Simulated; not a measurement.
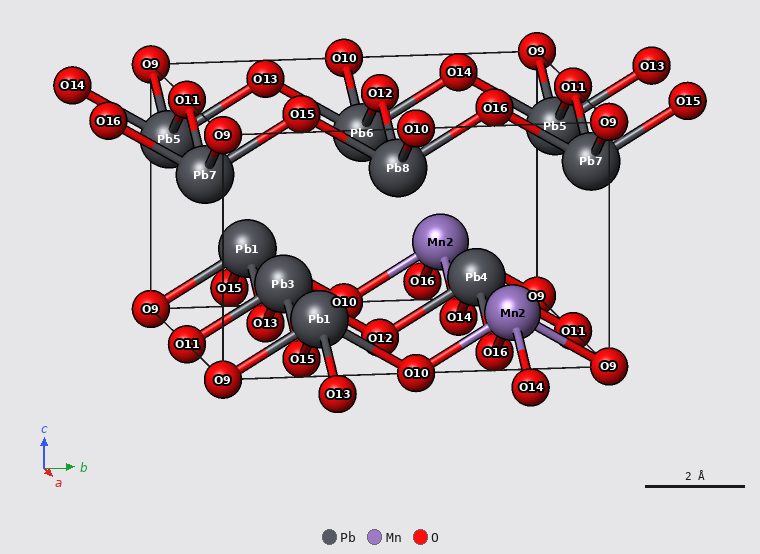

Figure 1. The input geometry (ball-and-stick view of the cell of the calculation, seen slightly off an axis; bonded neighbours outside the cell are drawn too; atoms are numbered from 1 in the order of the input).

# Run report: MnPb$_{7}$O$_{8}$, single-point calculation

MnPb$_{7}$O$_{8}$ (defect cell, 16 atoms in the cell), computed with DFT, PBE+U, PAW, plane waves, scalar-relativistic, Ueff = 3.9 eV on Mn d, spin-polarised.

It belongs to a series of runs on one base structure; here: as the lowest typed start, standard search for lower states. Figures and captions count atoms from 1; the log counts them from 0 in places.

## The input
```yaml
crystal:
  lattice:
    - [8.0078, 0.0, 0.0]
    - [0.0, 8.0078, 0.0]
    - [0.0, 0.0, 5.0712]
  atoms:
    - { symbol: Pb, position: [0.0, 0.25, 0.2336] }
    - { symbol: Mn, position: [0.0, 0.75, 0.2336], spin: 4.5 }
    - { symbol: Pb, position: [0.5, 0.25, 0.2336] }
    - { symbol: Pb, position: [0.5, 0.75, 0.2336] }
    - { symbol: Pb, position: [0.25, 0.0, 0.7664] }
    - { symbol: Pb, position: [0.25, 0.5, 0.7664] }
    - { symbol: Pb, position: [0.75, 0.0, 0.7664] }
    - { symbol: Pb, position: [0.75, 0.5, 0.7664] }
    - { symbol: O, position: [0.0, 0.0, 0.0] }
    - { symbol: O, position: [0.0, 0.5, 0.0] }
    - { symbol: O, position: [0.5, 0.0, 0.0] }
    - { symbol: O, position: [0.5, 0.5, 0.0] }
    - { symbol: O, position: [0.25, 0.25, 0.0] }
    - { symbol: O, position: [0.25, 0.75, 0.0] }
    - { symbol: O, position: [0.75, 0.25, 0.0] }
    - { symbol: O, position: [0.75, 0.75, 0.0] }
magnetization:
  spin_polarized: true
hamiltonian:
  xc: pbe
  pseudopotentials: { kind: paw }
  hubbard: { sites: [{ species: Mn, l: d, u_eff: 3.9 }] }
basis:
  ecutwfc: 420
kpoints:
  mp_grid: { grid: [2, 2, 2] }
scf:
  occupations: { method: gaussian, width: 0.02 }
  lower_state_search: standard
output:
  forces: true
  stress: true
```

Hardware: 4 threads of Arm Neoverse V2, 24 GiB of memory available, shared host.

Run as:
```bash
dft run input.yaml --threads 4 --pin off --max-ram 9216MiB --backend cpu --events-out ev --progress --plain --runs-dir out
```

## Output
```
Pb: projections on atomic orbitals take those of the free atom [Xe 4f14] 5d10 6s2 6p2, of charge +0.00 (hamiltonian.pseudopotentials.projection_atoms); the dataset's partial waves leave at most 2.1e-5 of an orbital's norm unspanned inside its sphere
Mn: projections on atomic orbitals take those of the free atom [Ne] 3s2 3p6 3d5 4s2, of charge +0.00 (hamiltonian.pseudopotentials.projection_atoms); the dataset's partial waves leave at most 9.0e-7 of an orbital's norm unspanned inside its sphere
O: projections on atomic orbitals take those of the free atom [He] 2s2 2p4, of charge +0.00 (hamiltonian.pseudopotentials.projection_atoms); the dataset's partial waves leave at most 1.9e-8 of an orbital's norm unspanned inside its sphere
the run goes by scf.lower_state_search standard: where its kind and settings allow, a search for a lower-energy state can add stability tests and further SCF calculations, which can take several times, in some runs tens of times, as long as the SCF (see the manual's entry of the key); [...]
Engine: dft, aarch64-unknown-linux-gnu
Pseudopotentials: kind: paw
Pseudopotential: Pb, paw, valence charge 14, recommended cutoff 420 eV (normal), Pb.paw
Pseudopotential: Mn, paw, valence charge 15, recommended cutoff 420 eV (normal), Mn.paw
Pseudopotential: O, paw, valence charge 6, recommended cutoff 420 eV (normal), O.paw
Functional definition: PBE
  parameter kappa = 0.804
  parameter beta = 0.06672455060314922
  exchange = pbe_x(kappa = kappa, mu = beta*pi^2/3)
  correlation = pbe_c(beta = beta)
Crystal: 16 atoms, lattice volume = 325.190 Å³
Basis set: ecut = 420 eV, 6353 PW (Γ), exchange–correlation on 108×108×72 points (8 copies of the dense FFT grid, shifted against one another)
Bands: 100, of which v1, the nominal top of the filled ones, is band 81 counted from 1 (80 counted from 0)
Symmetry: 8 space group operations
Space group: P4mm (ITA 99), of the structure as read, at distance tolerance 6.9e-5 Å
Magnetic group: BNS 99.163 (UNI 823), of the structure as read, at distance tolerance 6.9e-5 Å
k-points: 6 of 8
Non-local potential: Pb, projectors of the file, l = 0: 2, l = 1: 2, l = 2: 2, l = 3: 2
Non-local potential: Mn, projectors of the file, l = 0: 3, l = 1: 2, l = 2: 3, l = 3: 1
Non-local potential: O, projectors of the file, l = 0: 2, l = 1: 2, l = 2: 1
PAW form: soft (Blöchl's): semilocal exchange-correlation on the pseudo side does not see the compensation charge
PAW one-centre angular grid: Pb, 590 points (default); XC on 64 Gauss nodes
PAW one-centre angular grid: Mn, 590 points (default); XC on 64 Gauss nodes
PAW one-centre angular grid: O, 110 points (default); XC on 64 Gauss nodes
Initial density: superposition of atomic densities (chi_scale 0.1, normalization cell, long waves kept (reshape's long-wave potential 0.45 eV rms))
Starting moments: Σ|m| = 4.5 μB on 1 of 16 sites
Initial wavefunctions: pseudopotential atomic-orbital guess
Functional: x = pbe(κ = 0.804, μ = 0.2195149727645171), c = pbe(β = 0.06672455060314922)
SCF iter   1: F=—  HF=-91795.976290 eV  |F-HF|=—  |Δ(HF+E_count)|=         —  Δρ=2.13e-1 (↑4.57e-2 ↓2.13e-1)  dr2=3.26e2  dr2_m=2.25e1  M=0.413 μB ∫|m|=0.527 μB  β_m=0.30  ethr=3.10e-3  ⟨swp⟩=7.0  Hψ=5107  notcnv=0  defer=21
preconditioner: auto → Kerker (q_TF=auto, 2.427 Å⁻¹)  [metal: Δε(μ)=0.019 eV  Ē_g=14.645 eV  σ=0.020 eV  W_gap=0.48  n_scr=70 (ndim 8)  ℏωp=25.5 eV  f_vac=0.001  D(μ)=18.18/eV (n_scr^D=180)]
spin=Collinear: Kerker preconditioning applied to the charge; magnetization (m = ρ↑ − ρ↓) channel mixes plain (no charge-response kernel on spin).
SCF iter   2: F=—  HF=-91782.604450 eV  |F-HF|=—  |Δ(HF+E_count)|=    1.34e1  Δρ=6.11e-2 (↑3.99e-2 ↓6.11e-2)  dr2=2.13e1  dr2_m=1.27e0  M=5.000 μB ∫|m|=5.022 μB  β_m=1.00  ethr=3.10e-3  ⟨swp⟩=4.4  Hψ=3555  notcnv=0  defer=151
preconditioner: auto → Resta (q_TF=auto, 2.427 Å⁻¹)  ε∞=3.8  [insulator: Δε(μ)=0.461 eV  Ē_g=15.188 eV  σ=0.020 eV  W_gap=1.00  n_scr=70 (ndim 8)  ℏωp=25.5 eV  f_vac=0.002  D(μ)=0.00/eV (n_scr^D=0)  ε∞_Penn≈3.8]
spin=Collinear: Resta preconditioning applied to the charge; magnetization (m = ρ↑ − ρ↓) channel mixes plain (no charge-response kernel on spin).
SCF iter   3: F=—  HF=-91778.767397 eV  |F-HF|=—  |Δ(HF+E_count)|=    3.84e0  Δρ=3.05e-2 (↑1.81e-2 ↓3.05e-2)  dr2=5.35e0  dr2_m=2.06e-1  M=5.000 μB ∫|m|=5.099 μB  β_m=1.00  ethr=3.10e-3  ⟨swp⟩=3.1  Hψ=2665  notcnv=0  defer=144
SCF iter   4: F=—  HF=-91777.952573 eV  |F-HF|=—  |Δ(HF+E_count)|=   8.15e-1  Δρ=1.09e-2 (↑8.72e-3 ↓1.09e-2)  dr2=5.50e-1  dr2_m=1.26e-1  M=5.000 μB ∫|m|=5.088 μB  β_m=0.30  ethr=3.10e-3  ⟨swp⟩=3.0  Hψ=2467  notcnv=0  defer=140
Mixer restart at iter 4: flushing history
spin-set hold released at iteration 4 (site moments contracting): the magnetisation degrees of freedom join the quasi-Newton model from the next iteration; the mixer history was flushed
SCF iter   5: F=—  HF=-91778.349408 eV  |F-HF|=—  |Δ(HF+E_count)|=   3.97e-1  Δρ=8.10e-3 (↑6.55e-3 ↓8.10e-3)  dr2=3.15e-1  dr2_m=8.17e-2  M=5.000 μB ∫|m|=5.089 μB  β_m=0.65  ethr=3.42e-4  ⟨swp⟩=2.8  Hψ=1950  notcnv=0  defer=140
SCF iter   6: F=—  HF=-91778.823531 eV  |F-HF|=—  |Δ(HF+E_count)|=   4.74e-1  Δρ=3.71e-3 (↑3.71e-3 ↓3.40e-3)  dr2=1.38e-1  dr2_m=1.32e-3  M=5.000 μB ∫|m|=5.107 μB  β_m=0.55  ethr=1.95e-4  ⟨swp⟩=3.9  Hψ=2284  notcnv=0  defer=140
SCF iter   7: F=—  HF=-91778.801939 eV  |F-HF|=—  |Δ(HF+E_count)|=   2.16e-2  Δρ=7.79e-4 (↑7.38e-4 ↓7.79e-4)  dr2=8.43e-3  dr2_m=3.36e-4  M=5.000 μB ∫|m|=5.104 μB  β_m=0.65  ethr=8.58e-5  ⟨swp⟩=3.3  Hψ=1825  notcnv=0  defer=137
SCF iter   8: F=—  HF=-91778.807134 eV  |F-HF|=—  |Δ(HF+E_count)|=   5.20e-3  Δρ=5.06e-4 (↑5.06e-4 ↓5.04e-4)  dr2=4.08e-3  dr2_m=8.20e-6  M=5.000 μB ∫|m|=5.105 μB  β_m=0.63  ethr=5.24e-6  ⟨swp⟩=2.6  Hψ=1596  notcnv=0  defer=137
SCF iter   9: F=—  HF=-91778.808039 eV  |F-HF|=—  |Δ(HF+E_count)|=   9.04e-4  Δρ=2.16e-4 (↑2.12e-4 ↓2.16e-4)  dr2=7.33e-4  dr2_m=3.75e-6  M=5.000 μB ∫|m|=5.106 μB  β_m=0.70  ethr=2.53e-6  ⟨swp⟩=2.5  Hψ=2090  notcnv=0  defer=137
SCF iter  10: F=—  HF=-91778.808669 eV  |F-HF|=—  |Δ(HF+E_count)|=   6.30e-4  Δρ=6.80e-5 (↑6.80e-5 ↓5.25e-5)  dr2=5.76e-5  dr2_m=2.81e-6  M=5.000 μB ∫|m|=5.106 μB  β_m=0.85  ethr=4.55e-7  ⟨swp⟩=2.0  Hψ=1509  notcnv=0  defer=137
SCF iter  11: F=—  HF=-91778.808790 eV  |F-HF|=—  |Δ(HF+E_count)|=   1.22e-4  Δρ=2.37e-5 (↑2.37e-5 ↓1.36e-5)  dr2=4.65e-6  dr2_m=1.74e-7  M=5.000 μB ∫|m|=5.107 μB  β_m=0.79  ethr=3.58e-8  ⟨swp⟩=2.0  Hψ=2110  notcnv=0  defer=137
SCF iter  12: F=—  HF=-91778.808795 eV  |F-HF|=—  |Δ(HF+E_count)|=   5.14e-6  Δρ=1.19e-5 (↑1.19e-5 ↓6.64e-6)  dr2=8.49e-7  dr2_m=3.65e-8  M=5.000 μB ∫|m|=5.107 μB  β_m=0.85  ethr=2.89e-9  ⟨swp⟩=2.0  Hψ=2044  notcnv=0  defer=137
SCF iter  13: F=—  HF=-91778.808796 eV  |F-HF|=—  |Δ(HF+E_count)|=   1.01e-6  Δρ=2.67e-6 (↑2.46e-6 ↓2.67e-6)  dr2=1.03e-7  dr2_m=5.68e-10  M=5.000 μB ∫|m|=5.107 μB  β_m=0.85  ethr=5.28e-10  ⟨swp⟩=2.0  Hψ=2042  notcnv=0  defer=137
SCF iter  14: F=-91778.808797 eV  HF=-91778.808797 eV  |F-HF|=1.17e-8  |Δ(HF+E_count)|=   1.45e-7  Δρ=7.97e-7 (↑7.97e-7 ↓7.03e-7)  dr2=9.52e-9  dr2_m=1.00e-10  M=5.000 μB ∫|m|=5.107 μB  ethr=6.21e-11  ⟨swp⟩=4.0  Hψ=3443  notcnv=0
SCF 1 converged in 14 iterations: F = -91778.808797 eV  dr2 = 9.52e-9
  greatest PAW one-centre occupation: 1.003 electrons in one spin orbital (limit 2), on the Mn atom at site 1 (counted from 0), in its partial waves of l = 1
```

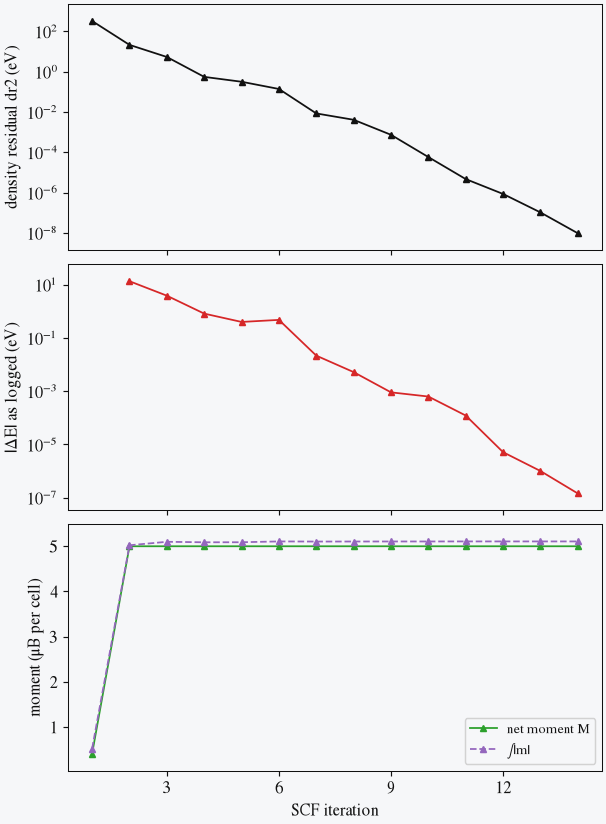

Figure 2. Convergence of the self-consistent field: density residual dr2, size of the energy change and magnetic moment against the SCF iteration. The residual falls at every step. The net moment goes from 0.4 to 5.0 μB per cell.

```
SCF converged after 14 iterations
Magnetization: 5.0000 μB (83.0000 up, 78.0000 down)
Absolute magnetization: 5.1119 μB (∫|ρ↑−ρ↓|, with the PAW one-centre terms)
Spin contamination: 0.0346 ħ² per cell (⟨S²⟩ above its minimum at these occupations)
Per-site moments (μB) at R_I (Å): [(0.0011338322039517528, 0.9595531639779387), (4.35779820213846, 0.9595531639779387), (-7.51224966059357e-5, 0.9595531639779387), (0.0011338322039516867, 0.9595531639779387), (0.0008977303500922013, 0.9595531639779387), (0.0008977303500922484, 0.9595531639779387), (0.0008977303500921274, 0.9595531639779387), (0.0008977303500923449, 0.9595531639779387), (0.001611251380286483, 0.9595531639779387), (0.0016112513802867261, 0.9595531639779387), (0.0004506670687790059, 0.9595531639779387), (0.000450667068779327, 0.9595531639779387), (0.00045066706877909746, 0.9595531639779387), (0.0016112513802862714, 0.9595531639779387), (0.0004506670687792519, 0.9595531639779387), (0.0016112513802864598, 0.9595531639779387)]
Free energy (F): -91778.808797 eV
Harris-Foulkes:  -91778.808797 eV  (|F-HF|=1.17e-8)
Internal energy: -91778.808797 eV  (E = F + TS)
E sigma→0 (E₀):  -91778.808797 eV
Fermi energy:    8.136626 eV
--- Per-component energies (eV) ---
  E_band       = -811.394743
  E_kinetic    = 3711.130525
  E_local      = -14290.219826  (includes V_loc(G=0)·N_el)
  E_nonlocal   = 3095.886021
  E_hartree    = 5721.846713
  E_xc         = -2239.878644
  E_vxc        = -1813.475330  (∫ρ·V_xc dr)
  E_hubbard    = 0.417903  (on-site DFT+U / exact-exchange correction)
  E_vhub       = -9.251895  (the Hubbard potential's part of the band-sum identity)
  E_paw        = -75418.206015  (= ΣΔE_a)
  E_vpaw       = -2949.175806  (= ΣTr[D̂ρ^β])
  E_aug_tail   = 0.019308  (compensation charges beyond the density's cutoff)
  E_ewald      = -12359.804780
  E_smearing   = -0.000000  (= −TS)
  E_closure    = -0.000000  (closes the sum)
  Σ components = -91778.808797   (vs F -91778.808797, Δ=0.00e0)
--- Forces (eV/Å), atoms counted from 1 ---
  atom   1  Pb     0.00000000     0.00000000     0.14206555
  atom   2  Mn    -0.00000000     0.00000000    -3.10606324
  atom   3  Pb    -0.00000000     0.00000000     0.17919450
  atom   4  Pb     0.00000000     0.00000000     0.14206555
  atom   5  Pb    -0.24316651    -0.24316651     0.07606874
  atom   6  Pb    -0.24316651     0.24316651     0.07606874
  atom   7  Pb     0.24316651    -0.24316651     0.07606874
  atom   8  Pb     0.24316651     0.24316651     0.07606874
  atom   9  O     -0.00000000    -0.51008256     0.67746168
  atom  10  O     -0.00000000     0.51008256     0.67746168
  atom  11  O      0.00000000     0.12125213    -0.09283623
  atom  12  O      0.00000000    -0.12125213    -0.09283623
  atom  13  O      0.12125213     0.00000000    -0.09283623
  atom  14  O     -0.51008256     0.00000000     0.67746168
  atom  15  O     -0.12125213     0.00000000    -0.09283623
  atom  16  O      0.51008256     0.00000000     0.67746168
  max |Σ_I F_I| component: 3.91e-5 eV/Å
--- Stress (GPa, compression-positive) ---
        0.874001       0.000000      -0.000000
        0.000000       0.874001       0.000000
       -0.000000       0.000000      -0.641297
  P = ⅓ Tr σ = 0.3689 GPa (3.689 kbar)
Occupation matrices written to [file]
```

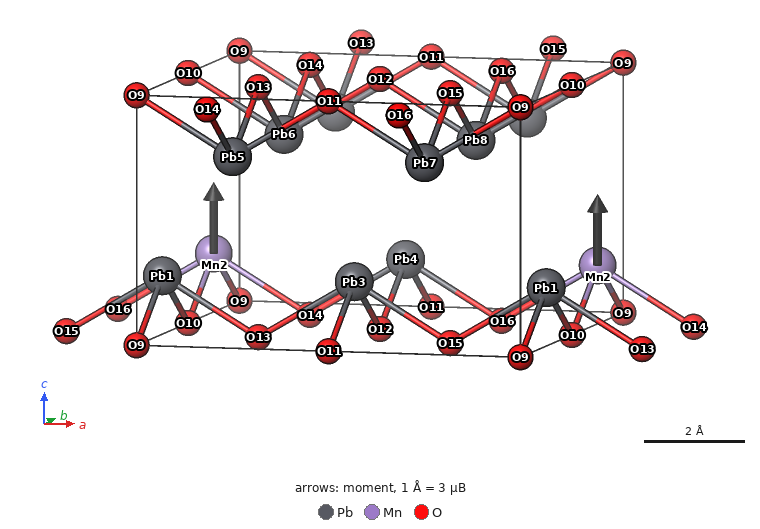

Figure 3. Magnetic moments of the sites as black arrows (ball-and-stick view of the cell of the calculation, seen slightly off an axis; bonded neighbours outside the cell are drawn too; atoms are numbered from 1 in the order of the input); small moments hardly show. The run is collinear, so the axis drawn is arbitrary. Site moments: Mn2 (4.36 μB). They are counted near the atoms and needn't add up to the moment of the cell.

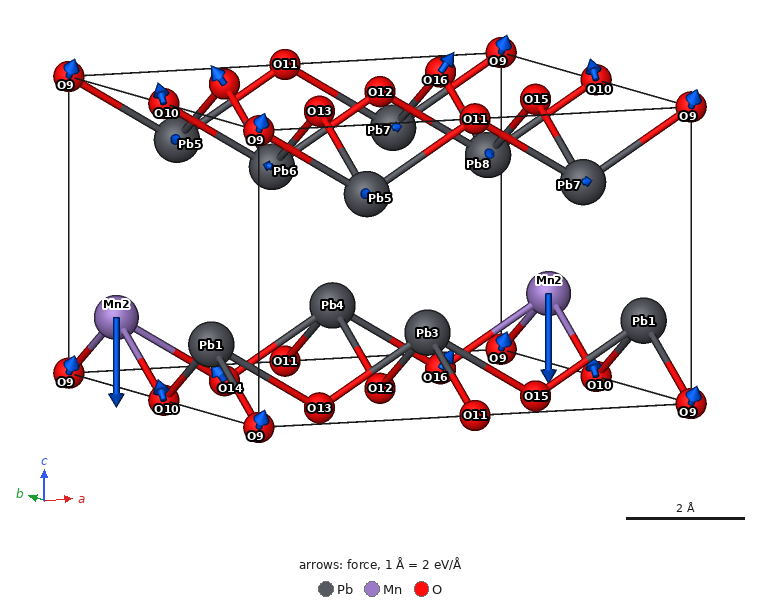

Figure 4. Forces on the atoms as blue arrows (ball-and-stick view of the cell of the calculation, seen slightly off an axis; atoms are numbered from 1 in the order of the input); the smallest are left out. The largest act on Mn2 (3.11 eV/Å). 

## Key numbers

- outcome: converged
- electrons treated: 161
- free energy: −91778.8088 eV
- Fermi energy: 8.137 eV
- net moment of the cell: 5.00 μB
- integrated absolute moment: 5.11 μB
- pressure: 0.37 GPa
- largest force (length of the vector): 3.106 eV/Å
- wall time: 11 s (CPU time 40 s)
- peak memory: 1.3 GiB

## Remarks

Spin–orbit coupling is left out, which matters for Pb. The k-point mesh may be coarse for a cell of this size, so the results may not be converged.
